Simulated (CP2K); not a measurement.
**revPBE-D3(BJ)/TZV2P-MOLOPT-PBE-GTH (core potential) run of C2H6Si (SMILES CC[SiH])**

What is the energy change on altering one bond length of C2H6Si at revPBE-D3(BJ)/TZV2P-MOLOPT-PBE-GTH (core potential)? 

The calculation is run with CP2K 2026.2.

## (1) The structure to begin with

The species is C2H6Si (9 atoms), meant as a singlet with charge 0. As SMILES, `CC[SiH]`. The coordinates come from a PBE0-D4/def2-TZVP relaxation. This is one conformer, not always the lowest.

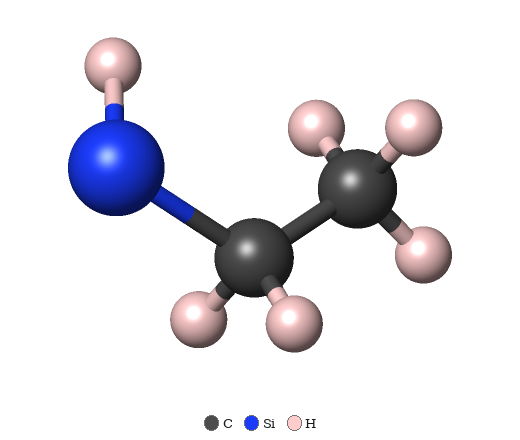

Viewed from a chosen angle; carbon dark grey, silicon blue, hydrogen pink.

## (2) A single-point energy at revPBE-D3(BJ)/TZV2P-MOLOPT-PBE-GTH (core potential)

File molecule.inp:

```
&GLOBAL
    PROJECT_NAME molecule
    RUN_TYPE ENERGY
    PRINT_LEVEL MEDIUM
&END

&FORCE_EVAL
    METHOD QUICKSTEP
    &DFT
        BASIS_SET_FILE_NAME BASIS_MOLOPT_UZH
        POTENTIAL_FILE_NAME POTENTIAL_UZH
        &QS
            METHOD GPW
            EPS_DEFAULT 1.0E-10
        &END
        &MGRID
            CUTOFF 400
            REL_CUTOFF 50
            NGRIDS 4
        &END
        &POISSON
            PERIODIC NONE
            POISSON_SOLVER MULTIPOLE
        &END
        &SCF
            SCF_GUESS ATOMIC
            EPS_SCF 1.0E-06
            MAX_SCF 100
            ADDED_MOS 5
            &DIAGONALIZATION
                ALGORITHM STANDARD
            &END
            &MIXING
                METHOD BROYDEN_MIXING
                ALPHA 0.3
                NBUFFER 8
            &END
        &END
        &XC
            &XC_FUNCTIONAL
                &PBE
                    PARAMETRIZATION REVPBE
                &END
            &END
            &VDW_POTENTIAL
                POTENTIAL_TYPE PAIR_POTENTIAL
                &PAIR_POTENTIAL
                    TYPE DFTD3(BJ)
                    PARAMETER_FILE_NAME dftd3.dat
                    REFERENCE_FUNCTIONAL revPBE
                    R_CUTOFF 15
                &END
            &END
        &END
        &PRINT
            &MOMENTS
                PERIODIC F
                REFERENCE COM
                MAX_MOMENT 1
            &END
            &MO ON
                ENERGIES T
                OCCUPATION_NUMBERS T
                NDIGITS 6
                &EACH
                    QS_SCF 0
                &END
                ADD_LAST NUMERIC
            &END
            &HIRSHFELD OFF
            &END
        &END
    &END
    &SUBSYS
        &CELL
            ABC 9.7 9.9 10.6
            PERIODIC NONE
        &END
        &COORD
            UNIT bohr
            C     -1.1217414     0.9365483    -1.0633489
            C      0.8001100    -1.0654276    -0.3002775
            Si     2.7875350    -0.6778448     2.6431599
            H     -2.2844899     0.3271116    -2.6601675
            H     -0.1851932     2.6890803    -1.6261093
            H     -2.3780314     1.3914053     0.5092812
            H      1.9861022    -1.6342352    -1.8978519
            H     -0.1946418    -2.8302428     0.2520895
            H      0.7579691     0.7759215     4.1107212
        &END
        &TOPOLOGY
            &CENTER_COORDINATES
            &END
        &END
        &KIND C
            BASIS_SET TZV2P-MOLOPT-PBE-GTH-q4
            POTENTIAL GTH-PBE-q4
        &END
        &KIND Si
            BASIS_SET TZV2P-MOLOPT-PBE-GTH-q4
            POTENTIAL GTH-PBE-q4
        &END
        &KIND H
            BASIS_SET TZV2P-MOLOPT-PBE-GTH-q1
            POTENTIAL GTH-PBE-q1
        &END
    &END
&END
```

Command:

```sh
$ OMP_NUM_THREADS=1 cp2k.psmp -i molecule.inp -o molecule.out
```

What it wrote:

```text
CP2K| version string:                                       CP2K version 2026.2
 CP2K| Input file name                                              molecule.inp

 GLOBAL| Basis set file name                                    BASIS_MOLOPT_UZH
 GLOBAL| Potential file name                                       POTENTIAL_UZH
 GLOBAL| Coordinate file name                                      __STD_INPUT__
 GLOBAL| Method name                                                        CP2K
 GLOBAL| Project name                                                   molecule
 GLOBAL| Run type                                                         ENERGY
 GLOBAL| FFT library                                                       FFTW3
 GLOBAL| Diagonalization library                                       ScaLAPACK
 GLOBAL| Global print level                                               MEDIUM
 GLOBAL| Total number of message passing processes                             1
 GLOBAL| Number of threads for this process                                    1
 GLOBAL| CPU model name            Intel(R) Xeon(R) Platinum 8375C CPU @ 2.90GHz

 CELL| Volume [angstrom^3]:                                          1017.918000
 CELL| Vector a [angstrom]:       9.700     0.000     0.000   |a| =     9.700000
 CELL| Vector b [angstrom]:       0.000     9.900     0.000   |b| =     9.900000
 CELL| Vector c [angstrom]:       0.000     0.000    10.600   |c| =    10.600000
 CELL| Angle (b,c), alpha [degree]:                                    90.000000
 CELL| Angle (a,c), beta  [degree]:                                    90.000000
 CELL| Angle (a,b), gamma [degree]:                                    90.000000
 CELL| Numerically orthorhombic:                                             YES
 CELL| Periodicity                                                          NONE

 GENERATE|  Preliminary Number of Bonds generated:                             0
 GENERATE|  Achieved consistency in connectivity generation.

 PW_GRID| Information for grid number                                          1
 PW_GRID| Cutoff [a.u.]                                                     28.3
 PW_GRID| spherical cutoff:                                                   NO
 PW_GRID|   Bounds   1              0      49                Points:          50
 PW_GRID|   Bounds   2              0      49                Points:          50
 PW_GRID|   Bounds   3              0      49                Points:          50
 PW_GRID| Volume element (a.u.^3)  0.5495E-01     Volume (a.u.^3)      6869.2512
 PW_GRID| Grid span                                                    HALFSPACE

 DFT| Spin restricted Kohn-Sham (RKS) calculation                            RKS
 DFT| Multiplicity                                                             1
 DFT| Number of spin states                                                    1
 DFT| Charge                                                                   0
 DFT| Self-interaction correction (SIC)                                       NO
 DFT| Cutoffs: density                                              1.000000E-10
 DFT|          gradient                                             1.000000E-10
 DFT|          tau                                                  1.000000E-10
 DFT|          cutoff_smoothing_range                               0.000000E+00
 DFT| XC density smoothing                                                  NONE
 DFT| XC derivatives                                                          PW

 FUNCTIONAL| PBE:

 vdW POTENTIAL|                                                   Pair Potential
 vdW POTENTIAL|          DFT-D3 (Version 3.1)
 vdW POTENTIAL|          Potential Form: S. Grimme et al, JCP 132: 154104 (2010)
 vdW POTENTIAL|          BJ Damping: S. Grimme et al, JCC 32: 1456 (2011)
 vdW POTENTIAL|          Cutoff Radius [Bohr]:                             28.35
 vdW POTENTIAL|          s6 Scaling Factor:                               1.0000
 vdW POTENTIAL|          a1 Damping Factor:                               0.5238
 vdW POTENTIAL|          s8 Scaling Factor:                               2.3550
 vdW POTENTIAL|          a2 Damping Factor:                               3.5016
 vdW POTENTIAL|          Cutoff for CN calculation:                   0.1000E-05

 QS| Method:                                                                 GPW
 QS| Density plane wave grid type                        NON-SPHERICAL FULLSPACE
 QS| Number of grid levels:                                                    4
 QS| Density cutoff [a.u.]:                                                200.0
 QS| Multi grid cutoff [a.u.]: 1) grid level                               200.0
 QS|                           2) grid level                                66.7
 QS|                           3) grid level                                22.2
 QS|                           4) grid level                                 7.4
 QS| Grid level progression factor:                                          3.0
 QS| Relative density cutoff [a.u.]:                                        25.0
 QS| Interaction thresholds: eps_pgf_orb:                                1.0E-05
 QS|                         eps_filter_matrix:                          0.0E+00
 QS|                         eps_core_charge:                            1.0E-12
 QS|                         eps_rho_gspace:                             1.0E-10
 QS|                         eps_rho_rspace:                             1.0E-10
 QS|                         eps_gvg_rspace:                             1.0E-05
 QS|                         eps_ppl:                                    1.0E-02
[... 140 lines left out ...]
  Step     Update method      Time    Convergence         Total energy    Change
[... 1 line left out ...]
  Decoupling Energy:                                               0.0002351197
[... 1 line left out ...]
  Decoupling Energy:                                               0.0002569596
[... 1 line left out ...]
  Decoupling Energy:                                               0.0002602880
[... 1 line left out ...]
  Decoupling Energy:                                               0.0002228319
[... 1 line left out ...]
  Decoupling Energy:                                               0.0002088506
[... 1 line left out ...]
  Decoupling Energy:                                               0.0001895872
[... 1 line left out ...]
  Decoupling Energy:                                               0.0001769625
[... 1 line left out ...]
  Decoupling Energy:                                               0.0001708499
[... 1 line left out ...]
  Decoupling Energy:                                               0.0001670183
[... 1 line left out ...]
  Decoupling Energy:                                               0.0001658164
[... 1 line left out ...]
  Decoupling Energy:                                               0.0001654620
[... 1 line left out ...]
  Decoupling Energy:                                               0.0001657262
[... 1 line left out ...]
  Decoupling Energy:                                               0.0001658065
[... 1 line left out ...]
  Decoupling Energy:                                               0.0001658429
[... 1 line left out ...]
  Decoupling Energy:                                               0.0001658678
[... 1 line left out ...]
  Decoupling Energy:                                               0.0001658715
[... 1 line left out ...]
  Decoupling Energy:                                               0.0001658677
[... 1 line left out ...]
  Decoupling Energy:                                               0.0001658659
[... 1 line left out ...]
  Decoupling Energy:                                               0.0001658678
[... 1 line left out ...]
  Decoupling Energy:                                               0.0001658724
[... 1 line left out ...]
  Decoupling Energy:                                               0.0001658744
[... 1 line left out ...]
  Decoupling Energy:                                               0.0001658754
[... 2 lines left out ...]
  *** SCF run converged in    22 steps ***

  Electronic density on regular grids:        -18.0000000000        0.0000000000
  Core density on regular grids:               17.9999999982       -0.0000000018
  Total charge density on r-space grids:       -0.0000000018
  Total charge density g-space grids:          -0.0000000018

  Overlap energy of the core charge distribution:               0.00000136700290
  Self energy of the core charge distribution:                -45.35964950000895
  Core Hamiltonian energy:                                     13.52019996048231
  Hartree energy:                                              19.83793496901530
  Exchange-correlation energy:                                 -6.82413390516550
  Dispersion energy:                                           -0.01589519526270

  Total energy:                                               -18.84154230393664

 MO| EIGENVALUES AND OCCUPATION NUMBERS
 MO|
 MO|  Index      Eigenvalue [a.u.]        Eigenvalue [eV]             Occupation
 MO|      1              -0.687907             -18.718895               2.000000
 MO|      2              -0.562564             -15.308156               2.000000
 MO|      3              -0.431792             -11.749656               2.000000
[... 10 lines of this table left out ...]
 MO|     14               0.086040               2.341271               0.000000
 MO| Sum:                                                              18.000000
 MO| E(Fermi):           -0.189952 a.u.         -5.168860 eV
 MO| Band gap:            0.070917 a.u.          1.929743 eV

 !-----------------------------------------------------------------------------!
                     Mulliken Population Analysis

 #  Atom  Element  Kind  Atomic population                           Net charge
       1     C        1          3.871534                              0.128466
       2     C        1          3.932657                              0.067343
       3     Si       2          3.760619                              0.239381
[... 5 lines of this table left out ...]
       9     H        3          1.145450                             -0.145450
 # Total charge                             18.000000                  0.000000

 !-----------------------------------------------------------------------------!

 ELECTRIC/MAGNETIC MOMENTS
  Reference Point [Bohr]             10.20038784      9.08320815     10.26240393
  Charges
    Electronic=    -18.00000000    Core=    18.00000000    Total=     0.00000000
  Dipoles are based on the traditional operator.
  Dipole moment [Debye]
    X= -0.1009581E+01 Y=  0.2796044E-01 Z= -0.1070134E+01  Total=      1.4714690

 ENERGY| Total FORCE_EVAL ( QS ) energy [hartree]            -18.841542303936638

 MEMORY| Estimated peak process memory [MiB]                                1442

 -------------------------------------------------------------------------------
 ----                             MULTIGRID INFO                            ----
 -------------------------------------------------------------------------------
 count for grid        1:          16202          cutoff [a.u.]          200.00
 count for grid        2:          17747          cutoff [a.u.]           66.67
 count for grid        3:          11551          cutoff [a.u.]           22.22
 count for grid        4:           5218          cutoff [a.u.]            7.41
 total gridlevel count  :          50718

 -------------------------------------------------------------------------------
 -                                                                             -
 -                                T I M I N G                                  -
 -                                                                             -
 -------------------------------------------------------------------------------
 SUBROUTINE                       CALLS  ASD         SELF TIME        TOTAL TIME
                                MAXIMUM       AVERAGE  MAXIMUM  AVERAGE  MAXIMUM
 CP2K                                 1  1.0    0.157    0.157   51.717   51.717
 qs_energies                          1  2.0    0.000    0.000   50.664   50.664
 scf_env_do_scf                       1  3.0    0.000    0.000   49.848   49.848
 scf_env_do_scf_inner_loop           22  4.0    0.003    0.003   49.848   49.848
 qs_ks_update_qs_env                 22  5.0    0.000    0.000   34.398   34.398
 rebuild_ks_matrix                   22  6.0    0.000    0.000   34.394   34.394
 qs_ks_build_kohn_sham_matrix        22  7.0    0.005    0.005   34.394   34.394
 qs_vxc_create                       22  8.0    0.001    0.001   25.621   25.621
 xc_vxc_pw_create                    22  9.0    0.443    0.443   25.620   25.620
 fft_wrap_pw1pw2                    401 10.1    0.010    0.010   21.014   21.014
 fft_wrap_pw1pw2_200                266 11.4    0.177    0.177   20.221   20.221
 xc_rho_set_and_dset_create          22 10.0    0.348    0.348   16.343   16.343
 xc_pw_derive                       132 11.0    0.003    0.003   12.366   12.366
 fft3d_s                            402 12.1   10.295   10.295   10.317   10.317
 xc_functional_eval                  22 11.0    0.000    0.000    9.951    9.951
 -------------------------------------------------------------------------------

 -------------------------------------------------------------------------------
```

It took 53 s on 1 thread of Intel Xeon Platinum 8375C at 2.90GHz (Ice Lake), shared host; peak memory 1.4 GiB.

(Continued in part 2 of 2.)
